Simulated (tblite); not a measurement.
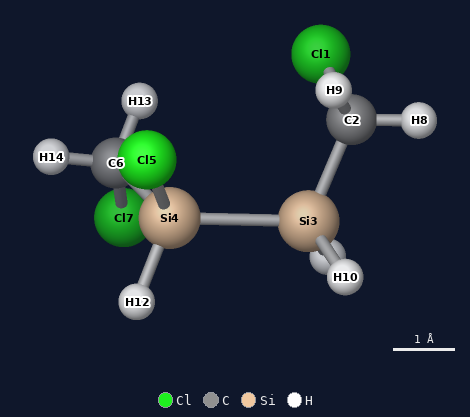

The starting structure (ball-and-stick view, seen at a tilt; atoms are numbered from 1 in the order of the input).

# Geometry relaxation of C₂H₇Cl₃Si₂

System: C₂H₇Cl₃Si₂, SMILES ClC[SiH2][Si@@H](Cl)CCl.
Method: GFN2-xTB geometry optimisation, gas phase (tblite 0.8.0).

It belongs to a series of runs on one base structure; here: H on C replaced by Cl.

**Input file**
```
{"job": {"kind": "relax", "xc": "GFN2-xTB", "basis": "xTB"}, "charge": 0, "multiplicity": 1}
Cl     1.664500     1.564800     1.273300
C      2.093200     0.030000     0.499900
Si     1.033200    -0.299900    -0.942600
Si    -1.122500    -0.752300    -0.264500
Cl    -1.058600    -2.228400     1.193900
C     -1.955300     0.721700     0.436900
Cl    -2.208000     1.940200    -0.838200
H      3.155600     0.107500     0.222500
H      2.026500    -0.760100     1.271200
H      1.547800    -1.481600    -1.676200
H      1.050600     0.834000    -1.915000
H     -1.912700    -1.349900    -1.375000
H     -1.383100     1.199200     1.250100
H     -2.931900     0.474400     0.841600
```

The first line tells a small driver script what to run in tblite; the rest is the geometry in Å.

Hardware: 1 CPU thread, shared host.

Run as:
```bash
OMP_NUM_THREADS=1 python <driver script> task.json out
```

**What the program printed**
```
step      E/eV     max force
  0    -679.54423    2.702
  1    -679.73100    0.775
  2    -679.75613    0.333
  3    -679.77025    0.220
  4    -679.77692    0.205
  5    -679.78684    0.248
  6    -679.79364    0.186
  7    -679.79860    0.169
  8    -679.80136    0.121
  9    -679.80389    0.119
 10    -679.80661    0.132
 11    -679.80907    0.136
 12    -679.81062    0.102
 13    -679.81140    0.070
 14    -679.81191    0.061
 15    -679.81243    0.055
 16    -679.81291    0.061
 17    -679.81333    0.049
 18    -679.81369    0.068
 19    -679.81403    0.062
 20    -679.81430    0.040
 21    -679.81446    0.026
 22    -679.81456    0.024
 23    -679.81465    0.028
 24    -679.81475    0.032
 25    -679.81489    0.030
 26    -679.81506    0.039
 27    -679.81528    0.042
 28    -679.81554    0.048
 29    -679.81582    0.048
 30    -679.81610    0.052
 31    -679.81639    0.050
 32    -679.81666    0.041
 33    -679.81690    0.039
 34    -679.81711    0.044
 35    -679.81732    0.037
 36    -679.81759    0.050
 37    -679.81791    0.053
 38    -679.81821    0.041
 39    -679.81843    0.039
 40    -679.81862    0.039
 41    -679.81889    0.048
 42    -679.81926    0.067
 43    -679.81964    0.059
 44    -679.81990    0.047
 45    -679.82009    0.040
 46    -679.82028    0.043
 47    -679.82048    0.041
 48    -679.82064    0.033
 49    -679.82074    0.038
 50    -679.82083    0.022
 51    -679.82090    0.023
 52    -679.82098    0.018
 53    -679.82103    0.019
 54    -679.82110    0.021
 55    -679.82120    0.024
 56    -679.82134    0.027
 57    -679.82145    0.020
 58    -679.82152    0.018
 59    -679.82157    0.021
 60    -679.82163    0.022
 61    -679.82170    0.016
 62    -679.82175    0.013
 63    -679.82178    0.013
 64    -679.82180    0.016
 65    -679.82186    0.020
 66    -679.82196    0.026
 67    -679.82210    0.024
 68    -679.82222    0.035
 69    -679.82229    0.023
 70    -679.82236    0.020
 71    -679.82245    0.021
 72    -679.82256    0.019
 73    -679.82270    0.017
 74    -679.82281    0.018
 75    -679.82287    0.017
 76    -679.82292    0.017
 77    -679.82300    0.017
 78    -679.82313    0.022
 79    -679.82324    0.031
 80    -679.82332    0.028
 81    -679.82338    0.019
 82    -679.82342    0.013
 83    -679.82345    0.010
```

**Trajectory as extended XYZ (Å, eV, eV/Å), 16 of the 84 frames kept, from step=0 to step=83**
```
14
Properties=species:S:1:pos:R:3:forces:R:3 step=0 energy=-679.54423
Cl    1.6645    1.5648    1.2733   -0.1480   0.2430   0.1440
C     2.0932    0.0300    0.4999    1.8400  -0.2710   1.5900
Si    1.0332   -0.2999   -0.9426   -1.3190  -0.1950  -2.3500
Si   -1.1225   -0.7523   -0.2645    0.7580  -2.0360  -0.6940
Cl   -1.0586   -2.2284    1.1939   -0.1270   0.4090  -0.2860
C    -1.9553    0.7217    0.4369   -0.6670   1.2170   1.0850
Cl   -2.2080    1.9402   -0.8382    0.0300   0.0580  -0.0250
H     3.1556    0.1075    0.2225   -0.2370   0.0200   0.1540
H     2.0265   -0.7601    1.2712    0.0050   0.3680  -0.2600
H     1.5478   -1.4816   -1.6762    0.0870   0.1940   0.1770
H     1.0506    0.8340   -1.9150    0.1350  -0.2940   0.3790
H    -1.9127   -1.3499   -1.3750    0.0480   0.2280   0.3560
H    -1.3831    1.1992    1.2501   -0.1750  -0.0620  -0.3350
H    -2.9319    0.4744    0.8416   -0.2300   0.1200   0.0660
14
Properties=species:S:1:pos:R:3:forces:R:3 step=6 energy=-679.79364
Cl    1.6557    1.5648    1.2811   -0.0080  -0.0990  -0.0970
C     2.1345    0.0184    0.5021    0.0860   0.0610   0.1070
Si    1.0112   -0.3100   -1.0209    0.1140   0.0130   0.0070
Si   -1.1115   -0.8279   -0.2761   -0.0690   0.1520  -0.0830
Cl   -1.0800   -2.2113    1.1917   -0.0500  -0.0980   0.1170
C    -1.9807    0.7140    0.4623   -0.0830   0.1450   0.0100
Cl   -2.2019    1.9385   -0.8274    0.0150  -0.0950   0.0090
H     3.1896    0.1169    0.2472   -0.0790   0.0050   0.0220
H     2.0367   -0.7434    1.2778    0.0240   0.0310  -0.1300
H     1.5894   -1.4868   -1.6861    0.0950   0.0490  -0.0420
H     1.0756    0.8512   -1.9109    0.0530  -0.0440   0.0500
H    -1.9516   -1.3428   -1.3588   -0.1150  -0.0070   0.0530
H    -1.3937    1.2127    1.2354   -0.0420  -0.1230  -0.0210
H    -2.9741    0.5052    0.8605    0.0580   0.0110  -0.0030
14
Properties=species:S:1:pos:R:3:forces:R:3 step=11 energy=-679.80907
Cl    1.6437    1.5551    1.2646   -0.0400   0.0550   0.0110
C     2.1493    0.0236    0.5000   -0.0280  -0.0700  -0.0640
Si    1.0315   -0.3171   -1.0268   -0.0760  -0.0440   0.0920
Si   -1.1229   -0.8212   -0.2832    0.0200  -0.0120   0.0540
Cl   -1.1037   -2.2148    1.2055   -0.0190   0.0780  -0.0730
C    -1.9982    0.7200    0.4633    0.0720  -0.1140   0.0140
Cl   -2.1993    1.9258   -0.8344   -0.0180   0.0420  -0.0330
H     3.2037    0.1260    0.2576    0.0170   0.0280  -0.0240
H     2.0470   -0.7462    1.2607    0.0220  -0.0400   0.0270
H     1.6353   -1.4739   -1.7035    0.0440   0.0210  -0.0210
H     1.1028    0.8517   -1.9001    0.0240   0.0200  -0.0080
H    -2.0016   -1.3416   -1.3361   -0.0210   0.0140   0.0500
H    -1.4005    1.1943    1.2394   -0.0080   0.0280   0.0160
H    -2.9880    0.5178    0.8707    0.0120  -0.0060  -0.0410
14
Properties=species:S:1:pos:R:3:forces:R:3 step=17 energy=-679.81333
Cl    1.6311    1.5512    1.2564   -0.0300  -0.0040   0.0160
C     2.1493    0.0166    0.4981   -0.0060  -0.0030   0.0040
Si    1.0272   -0.3250   -1.0217    0.0350  -0.0040  -0.0270
Si   -1.1230   -0.8211   -0.2819    0.0140  -0.0250  -0.0010
Cl   -1.1156   -2.2057    1.2024    0.0000  -0.0220   0.0330
C    -1.9916    0.7160    0.4631   -0.0080   0.0360  -0.0010
Cl   -2.1999    1.9238   -0.8347    0.0100   0.0370  -0.0310
H     3.2015    0.1351    0.2517   -0.0020   0.0010  -0.0270
H     2.0600   -0.7531    1.2614    0.0190  -0.0040   0.0220
H     1.6573   -1.4605   -1.7118   -0.0010  -0.0070  -0.0060
H     1.1145    0.8481   -1.8909   -0.0120   0.0100   0.0070
H    -2.0221   -1.3367   -1.3163   -0.0180   0.0000  -0.0180
H    -1.4048    1.1964    1.2428    0.0170   0.0210   0.0200
H    -2.9845    0.5144    0.8595   -0.0180  -0.0360   0.0070
14
Properties=species:S:1:pos:R:3:forces:R:3 step=22 energy=-679.81456
Cl    1.6185    1.5448    1.2571   -0.0150  -0.0160   0.0090
C     2.1479    0.0129    0.4991    0.0060   0.0110   0.0030
Si    1.0304   -0.3293   -1.0238   -0.0070  -0.0070  -0.0030
Si   -1.1216   -0.8240   -0.2809   -0.0060   0.0050   0.0040
Cl   -1.1199   -2.2068    1.2089    0.0020   0.0090  -0.0010
C    -1.9882    0.7197    0.4620   -0.0010   0.0040  -0.0150
Cl   -2.1969    1.9299   -0.8368    0.0090  -0.0090   0.0100
H     3.1969    0.1399    0.2429    0.0040   0.0120   0.0030
H     2.0716   -0.7544    1.2669    0.0070  -0.0010  -0.0140
H     1.6659   -1.4592   -1.7178   -0.0040  -0.0080  -0.0070
H     1.1148    0.8504   -1.8859   -0.0110  -0.0070   0.0130
H    -2.0319   -1.3339   -1.3115    0.0160   0.0030   0.0070
H    -1.4061    1.2036    1.2447   -0.0120  -0.0130  -0.0110
H    -2.9821    0.5060    0.8530    0.0120   0.0170   0.0020
14
Properties=species:S:1:pos:R:3:forces:R:3 step=28 energy=-679.81554
Cl    1.5926    1.5276    1.2673   -0.0030  -0.0010   0.0000
C     2.1500    0.0131    0.4965    0.0060  -0.0230  -0.0040
Si    1.0318   -0.3402   -1.0245   -0.0030   0.0130   0.0360
Si   -1.1190   -0.8246   -0.2769   -0.0080   0.0060   0.0030
Cl   -1.1225   -2.2015    1.2167   -0.0010   0.0020   0.0100
C    -1.9865    0.7233    0.4551    0.0080  -0.0260   0.0400
Cl   -2.1864    1.9354   -0.8391    0.0000   0.0090  -0.0210
H     3.1963    0.1577    0.2378   -0.0060   0.0280   0.0060
H     2.0896   -0.7589    1.2603    0.0080  -0.0220  -0.0080
H     1.6679   -1.4636   -1.7278   -0.0010  -0.0050   0.0000
H     1.1042    0.8482   -1.8722   -0.0020   0.0160  -0.0300
H    -2.0301   -1.3312   -1.3059   -0.0030  -0.0180  -0.0190
H    -1.4091    1.2029    1.2424    0.0310   0.0140   0.0100
H    -2.9795    0.5114    0.8481   -0.0270   0.0070  -0.0230
14
Properties=species:S:1:pos:R:3:forces:R:3 step=33 energy=-679.81690
Cl    1.5576    1.5001    1.2824   -0.0020  -0.0090   0.0160
C     2.1549    0.0091    0.4942   -0.0070   0.0090   0.0030
Si    1.0321   -0.3480   -1.0205   -0.0100   0.0170  -0.0310
Si   -1.1194   -0.8256   -0.2713   -0.0040  -0.0130   0.0000
Cl   -1.1251   -2.1932    1.2308   -0.0070  -0.0020   0.0040
C    -1.9835    0.7263    0.4555   -0.0050   0.0260  -0.0290
Cl   -2.1699    1.9396   -0.8443    0.0170  -0.0160   0.0030
H     3.1944    0.1931    0.2342    0.0010  -0.0090  -0.0030
H     2.1179   -0.7747    1.2474    0.0220  -0.0060  -0.0010
H     1.6640   -1.4683   -1.7367   -0.0100   0.0280   0.0260
H     1.0872    0.8465   -1.8638    0.0140  -0.0100  -0.0170
H    -2.0237   -1.3350   -1.3063   -0.0010  -0.0120   0.0050
H    -1.4027    1.2054    1.2418   -0.0270  -0.0080   0.0050
H    -2.9844    0.5242    0.8342    0.0190   0.0050   0.0190
14
Properties=species:S:1:pos:R:3:forces:R:3 step=39 energy=-679.81843
Cl    1.5198    1.4635    1.3102    0.0160  -0.0120   0.0330
C     2.1576    0.0064    0.4904    0.0070   0.0180   0.0100
Si    1.0260   -0.3448   -1.0202    0.0030   0.0020   0.0110
Si   -1.1220   -0.8303   -0.2648   -0.0090   0.0090   0.0100
Cl   -1.1339   -2.1850    1.2488   -0.0050   0.0040  -0.0090
C    -1.9809    0.7316    0.4495   -0.0070  -0.0060   0.0120
Cl   -2.1427    1.9408   -0.8554    0.0060  -0.0060   0.0040
H     3.1892    0.2278    0.2276   -0.0080   0.0050  -0.0310
H     2.1595   -0.7929    1.2289   -0.0260   0.0070  -0.0140
H     1.6587   -1.4615   -1.7351    0.0100  -0.0190  -0.0100
H     1.0799    0.8447   -1.8701    0.0110   0.0060  -0.0030
H    -2.0204   -1.3476   -1.3024    0.0020  -0.0020   0.0230
H    -1.4073    1.2060    1.2437    0.0140   0.0040  -0.0140
H    -2.9843    0.5408    0.8267   -0.0160  -0.0090  -0.0220
14
Properties=species:S:1:pos:R:3:forces:R:3 step=44 energy=-679.81990
Cl    1.4871    1.4159    1.3626    0.0330   0.0260   0.0210
C     2.1596    0.0107    0.4857   -0.0180  -0.0100  -0.0140
Si    1.0215   -0.3422   -1.0184   -0.0040  -0.0140  -0.0260
Si   -1.1229   -0.8317   -0.2539    0.0070  -0.0050   0.0000
Cl   -1.1464   -2.1754    1.2664    0.0100  -0.0130   0.0150
C    -1.9809    0.7355    0.4455    0.0070   0.0140  -0.0160
Cl   -2.1085    1.9405   -0.8672   -0.0150   0.0010  -0.0070
H     3.1776    0.2697    0.2050   -0.0030   0.0220   0.0160
H     2.1960   -0.8079    1.2005    0.0090  -0.0220  -0.0070
H     1.6554   -1.4592   -1.7350    0.0000  -0.0030   0.0060
H     1.0775    0.8428   -1.8759   -0.0020   0.0000   0.0130
H    -2.0172   -1.3632   -1.2858   -0.0140   0.0010  -0.0050
H    -1.4079    1.2092    1.2402   -0.0190  -0.0040   0.0180
H    -2.9918    0.5550    0.8081    0.0090   0.0070  -0.0120
14
Properties=species:S:1:pos:R:3:forces:R:3 step=50 energy=-679.82083
Cl    1.4906    1.4018    1.3933    0.0060  -0.0150  -0.0060
C     2.1567    0.0130    0.4826    0.0120   0.0090   0.0140
Si    1.0177   -0.3418   -1.0209    0.0070   0.0020  -0.0040
Si   -1.1232   -0.8345   -0.2494   -0.0070  -0.0070   0.0030
Cl   -1.1474   -2.1746    1.2760    0.0120   0.0090  -0.0030
C    -1.9793    0.7381    0.4412   -0.0110   0.0150  -0.0120
Cl   -2.0988    1.9410   -0.8752    0.0040  -0.0080   0.0110
H     3.1690    0.2902    0.1984    0.0070  -0.0100   0.0000
H     2.2098   -0.8182    1.1827    0.0060   0.0030  -0.0060
H     1.6541   -1.4612   -1.7324   -0.0040   0.0100   0.0080
H     1.0775    0.8435   -1.8779   -0.0120  -0.0060   0.0070
H    -2.0195   -1.3701   -1.2782   -0.0090   0.0030   0.0000
H    -1.4142    1.2104    1.2427   -0.0080   0.0030  -0.0080
H    -2.9937    0.5618    0.7949   -0.0030  -0.0070  -0.0040
14
Properties=species:S:1:pos:R:3:forces:R:3 step=55 energy=-679.82120
Cl    1.4705    1.3613    1.4288    0.0010   0.0040   0.0080
C     2.1620    0.0136    0.4794    0.0050  -0.0120  -0.0120
Si    1.0150   -0.3439   -1.0184   -0.0120   0.0060   0.0200
Si   -1.1254   -0.8380   -0.2423   -0.0010   0.0170  -0.0100
Cl   -1.1476   -2.1648    1.2932    0.0070   0.0030   0.0010
C    -1.9801    0.7435    0.4328   -0.0020  -0.0210   0.0120
Cl   -2.0753    1.9436   -0.8850   -0.0030   0.0110  -0.0180
H     3.1626    0.3244    0.1897    0.0150  -0.0060  -0.0090
H     2.2472   -0.8321    1.1577    0.0030  -0.0060   0.0150
H     1.6527   -1.4591   -1.7327    0.0050  -0.0070  -0.0040
H     1.0646    0.8418   -1.8735   -0.0070   0.0110  -0.0060
H    -2.0249   -1.3775   -1.2675    0.0040   0.0020   0.0100
H    -1.4229    1.2143    1.2405   -0.0010  -0.0010  -0.0010
H    -2.9991    0.5724    0.7750   -0.0120  -0.0030  -0.0060
14
Properties=species:S:1:pos:R:3:forces:R:3 step=61 energy=-679.82170
Cl    1.4910    1.3676    1.4297    0.0050  -0.0020  -0.0050
C     2.1678    0.0110    0.4806    0.0010  -0.0060   0.0040
Si    1.0146   -0.3391   -1.0145    0.0110  -0.0020  -0.0110
Si   -1.1264   -0.8342   -0.2455    0.0060  -0.0020   0.0130
Cl   -1.1344   -2.1620    1.2898   -0.0010   0.0020   0.0030
C    -1.9871    0.7419    0.4310   -0.0060   0.0120  -0.0070
Cl   -2.0832    1.9434   -0.8884   -0.0040  -0.0080   0.0080
H     3.1720    0.3096    0.1881   -0.0090  -0.0060   0.0020
H     2.2444   -0.8335    1.1627    0.0050   0.0030  -0.0070
H     1.6521   -1.4569   -1.7273   -0.0060   0.0100  -0.0020
H     1.0581    0.8456   -1.8729    0.0050  -0.0010   0.0090
H    -2.0306   -1.3751   -1.2646    0.0040  -0.0070  -0.0050
H    -1.4321    1.2143    1.2393   -0.0090   0.0010   0.0010
H    -3.0068    0.5670    0.7699   -0.0020   0.0050  -0.0020
14
Properties=species:S:1:pos:R:3:forces:R:3 step=66 energy=-679.82196
Cl    1.4853    1.3386    1.4544    0.0010  -0.0070  -0.0040
C     2.1732    0.0069    0.4784    0.0010   0.0090  -0.0040
Si    1.0140   -0.3387   -1.0124   -0.0220   0.0020   0.0140
Si   -1.1259   -0.8339   -0.2376   -0.0120   0.0010  -0.0130
Cl   -1.1312   -2.1526    1.3043   -0.0030   0.0000   0.0100
C    -1.9926    0.7464    0.4242    0.0000  -0.0130   0.0090
Cl   -2.0717    1.9438   -0.8976    0.0010   0.0120  -0.0160
H     3.1680    0.3272    0.1791    0.0160   0.0020  -0.0040
H     2.2742   -0.8458    1.1458   -0.0080  -0.0090   0.0080
H     1.6494   -1.4525   -1.7303    0.0030  -0.0080  -0.0160
H     1.0500    0.8490   -1.8655    0.0100   0.0110  -0.0010
H    -2.0298   -1.3835   -1.2547    0.0210   0.0020   0.0110
H    -1.4469    1.2184    1.2387    0.0000   0.0080   0.0030
H    -3.0167    0.5762    0.7511   -0.0070  -0.0100   0.0030
14
Properties=species:S:1:pos:R:3:forces:R:3 step=72 energy=-679.82256
Cl    1.5061    1.3405    1.4469   -0.0040   0.0090   0.0050
C     2.1811   -0.0016    0.4776    0.0040  -0.0070  -0.0060
Si    1.0133   -0.3341   -1.0100    0.0160   0.0040  -0.0010
Si   -1.1248   -0.8280   -0.2321    0.0090  -0.0030   0.0160
Cl   -1.1240   -2.1454    1.3120   -0.0050   0.0100   0.0070
C    -2.0060    0.7473    0.4230    0.0040   0.0010  -0.0030
Cl   -2.0845    1.9422   -0.9035   -0.0010  -0.0070   0.0090
H     3.1789    0.3071    0.1742   -0.0030  -0.0060   0.0110
H     2.2727   -0.8516    1.1507   -0.0020   0.0010  -0.0170
H     1.6436   -1.4443   -1.7413   -0.0120   0.0090  -0.0010
H     1.0569    0.8612   -1.8535    0.0020  -0.0020   0.0060
H    -2.0151   -1.3904   -1.2510   -0.0130  -0.0060  -0.0120
H    -1.4675    1.2247    1.2397   -0.0030   0.0050  -0.0070
H    -3.0314    0.5718    0.7450    0.0090  -0.0090  -0.0070
14
Properties=species:S:1:pos:R:3:forces:R:3 step=77 energy=-679.82300
Cl    1.5121    1.3019    1.4784    0.0060  -0.0120  -0.0040
C     2.1947   -0.0107    0.4726   -0.0010   0.0040   0.0080
Si    1.0113   -0.3280   -1.0038   -0.0040   0.0060  -0.0130
Si   -1.1230   -0.8260   -0.2170    0.0070   0.0000  -0.0070
Cl   -1.1192   -2.1229    1.3435   -0.0070   0.0100   0.0070
C    -2.0192    0.7518    0.4125    0.0020   0.0010  -0.0090
Cl   -2.0759    1.9409   -0.9196   -0.0040  -0.0040  -0.0080
H     3.1837    0.3184    0.1627    0.0010   0.0000   0.0100
H     2.3075   -0.8743    1.1240   -0.0030   0.0000   0.0070
H     1.6300   -1.4304   -1.7552   -0.0040  -0.0050  -0.0040
H     1.0540    0.8750   -1.8350   -0.0060   0.0130  -0.0060
H    -2.0050   -1.4073   -1.2352    0.0020   0.0060   0.0130
H    -1.5017    1.2383    1.2370    0.0110  -0.0120   0.0050
H    -3.0501    0.5729    0.7130    0.0000  -0.0080   0.0010
14
Properties=species:S:1:pos:R:3:forces:R:3 step=83 energy=-679.82345
Cl    1.5280    1.2990    1.4768    0.0010  -0.0060   0.0010
C     2.2022   -0.0181    0.4716    0.0010  -0.0050   0.0060
Si    1.0142   -0.3186   -1.0057   -0.0010   0.0000   0.0050
Si   -1.1162   -0.8225   -0.2121   -0.0050   0.0010  -0.0060
Cl   -1.1196   -2.1046    1.3603    0.0050   0.0030   0.0040
C    -2.0263    0.7505    0.4072    0.0020  -0.0050   0.0040
Cl   -2.0876    1.9357   -0.9274   -0.0020   0.0000  -0.0010
H     3.1958    0.3023    0.1667   -0.0080  -0.0030   0.0010
H     2.3050   -0.8835    1.1229   -0.0070   0.0050  -0.0050
H     1.6170   -1.4222   -1.7683    0.0060   0.0050  -0.0040
H     1.0561    0.8927   -1.8256   -0.0030   0.0010   0.0000
H    -1.9962   -1.4119   -1.2268    0.0010  -0.0050   0.0020
H    -1.5161    1.2398    1.2349    0.0020   0.0020  -0.0080
H    -3.0570    0.5611    0.7034    0.0070   0.0050   0.0010
```

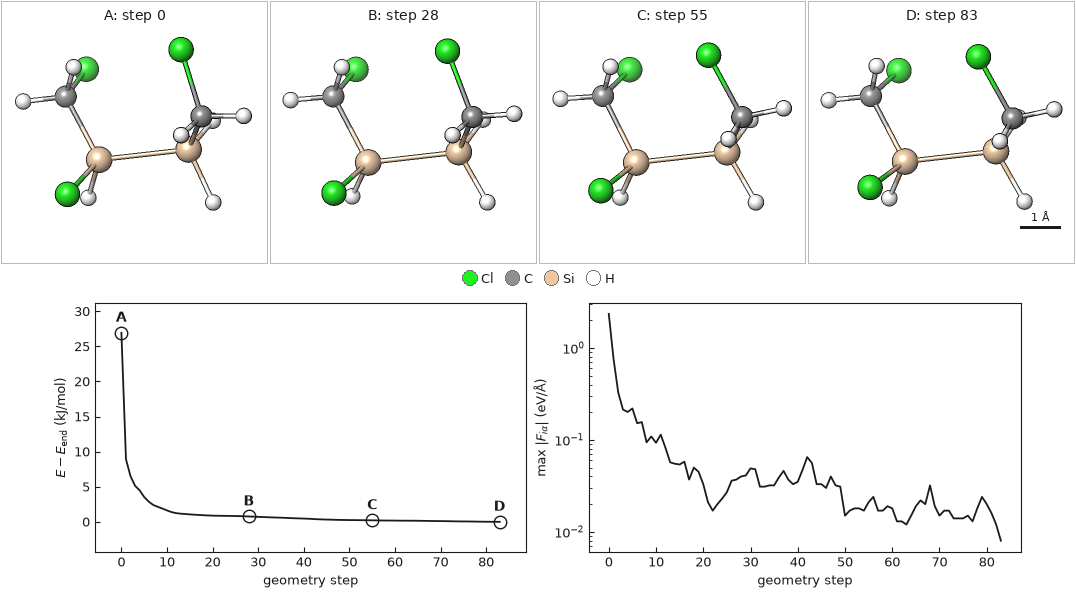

Frames of the relaxation (ball-and-stick view, seen at a tilt) above the curves, on which the letters mark them (steps are counted from 0).

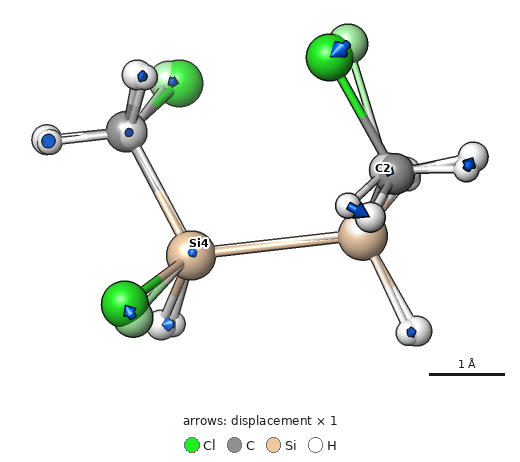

Start (faint) and end (solid) with the displacements as blue arrows, at true length (ball-and-stick view, seen at a tilt). The two geometries are laid on each other by the best rigid fit. The largest move after the best rigid fit is that of Cl1, 0.36 Å. Largest moves by element: Cl 0.36 Å, H 0.34 Å, C 0.12 Å, Si 0.09 Å. Among the contacts that change: C2–Si3 1.820 → 1.919 Å, Si4–C6 1.833 → 1.920 Å, Si4–Cl5 2.076 → 2.029 Å, Si3–H11 1.494 → 1.463 Å. Among the angles that change: C2–Si3–H11 111.8° → 106.5°, Si3–Si4–Cl5 108.5° → 113.7°, Si4–Si3–H10 108.3° → 112.9°. Over 83 geometry steps the energy falls by 26.9 kJ/mol. Largest force component: 2.4 eV/Å at the start, 0.008 eV/Å at the end. (Atoms are counted from 1 in the order of the input.)

**Key numbers**

```tsv
quantity	value
outcome	converged
total energy	−679.8235 eV
wall time	0.91 s
peak memory	0.18 GiB
```

Hardware: one thread of Arm Neoverse V1. The machine was shared with other jobs.
